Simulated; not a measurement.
# Bands of 1T-HgI₂ monolayer along high-symmetry lines

1T-HgI₂ monolayer; a = 4.285 Å in the plane. These bands were computed with PBE (a plane-wave cutoff of 420 eV and 18 × 18 × 1 k-points). Zero is the top of the valence band.

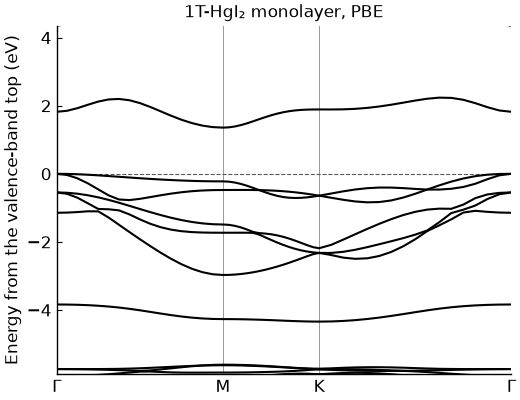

## Exercises

1. Where on the path does the valence band peak?
2. Where does the lowest empty state lie?
3. Is the gap on this path direct, and how large is it?

## Answers

1. At Γ.
2. At M.
3. Indirect, 1.36 eV; the smallest vertical gap is 1.58 eV.

Gaps from PBE tend to fall short of measured ones, often by a third or more. Spin–orbit coupling is left out.

Run time: 40 s on 2 threads of Intel Xeon at 2.70GHz, shared host (SCF, bands and DOS, PBE-D3(BJ), HgI2, 3 atoms, k-mesh 18×18×1, cutoff 420 eV).
